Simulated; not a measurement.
SiH: single-point calculation

System: SiH, multiplicity 2.
Method: wB97M-V/def2-TZVPP, UKS.

The geometry was optimised with wB97X-V/def2-SVP.

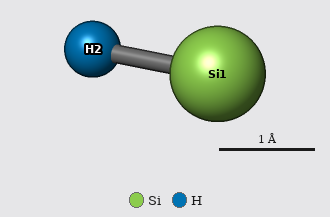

*The input geometry (ball-and-stick view, seen at a tilt; atoms are numbered from 1 in the order of the input).*

The input
```yaml
crystal:
  periodic: [false, false, false]
  atoms:
    - symbol: Si
      position_ang: [-0.491604, 0.472904, -0.213329]
    - symbol: H
      position_ang: [-0.348696, -1.051504, -0.309171]
basis:
  gaussian: {orbitals: def2-TZVPP}
magnetization: {spin_polarized: true, initial_magnetization: 1}
hamiltonian: {xc: {name: wB97M-V}}
```

Launch command:
```bash
dft run input.yaml --threads 1 --pin off --max-ram 3480MiB --events-out events.jsonl --progress --plain --runs-dir runs
```

The program's output
```
Functional definition: wB97M-V
  name "wB97M-V"
  parameter omega = 0.3/bohr
  parameter cx = 0.15
  parameter cx01 = 1.007
  parameter cx10 = 0.259
  parameter css00 = 0.443
  parameter css04 = -1.437
  parameter css10 = -4.535
  parameter css20 = -3.390
  parameter css43 = 4.278
  parameter cos00 = 1.000
  parameter cos10 = 1.358
  parameter cos20 = 2.924
  parameter cos21 = -8.812
  parameter cos60 = -1.390
  parameter cos61 = 9.142
  parameter b = 6.0
  parameter c = 0.01
  gx(w, u) = 1 - cx + cx01*u + cx10*w
  gss(w, u) = css00 + css04*u^4 + css10*w + css20*w^2 + css43*w^4*u^3
  gos(w, u) = cos00 + cos10*w + (cos20 + cos21*u)*w^2 + (cos60 + cos61*u)*w^6
  exchange = spin_sum(e_x_unif_sr(omega)*gx(b97_w, b97_u_x)) + cx*exact_x_sr(omega) + exact_x_lr(omega)
  correlation = spin_sum(e_c_pw_mod_same_spin*gss(b97_w, b97_u_same))
      + integral(e_c_pw_mod_opposite_spin*gos(b97_w_opposite, b97_u_opposite)) + vv10(b, c)
350 factors; their error is unknown
73 factors; integrals over basis functions are off by at most 1.4e-4 eV
mean field evaluation 1: about -7890.1753 eV, gradient 4.7e0 eV
mean field evaluation 2: about -7890.3478 eV, gradient 1.2e0 eV
mean field evaluation 4: about -7890.3605 eV, gradient 1.1e-1 eV
mean field evaluation 8: about -7890.3643 eV, gradient 1.3e-2 eV
mean field -7890.36427885 eV, -289.9655389668 hartree, gradient 5.8e-5 eV, S^2 0.751989; 0 other end points of the search recorded, 0 dependent functions left out
reference -7890.36430888 eV, -289.9655400702 hartree; 8, 7 occupied and 48, 49 virtual orbitals, 350 factors
Total energy: -7890.36430888 eV, -289.9655400702 hartree
```

Summary

- outcome: converged
- total energy: −289.965540 hartree
- basis functions: 56
- ⟨S²⟩: 0.752
- SCF solution under orbital rotations: stable
- hardware: 1 thread of Arm Neoverse V2, 24 GiB of memory available, shared host
- wall time: 1.7 s
- peak memory: 0.13 GiB
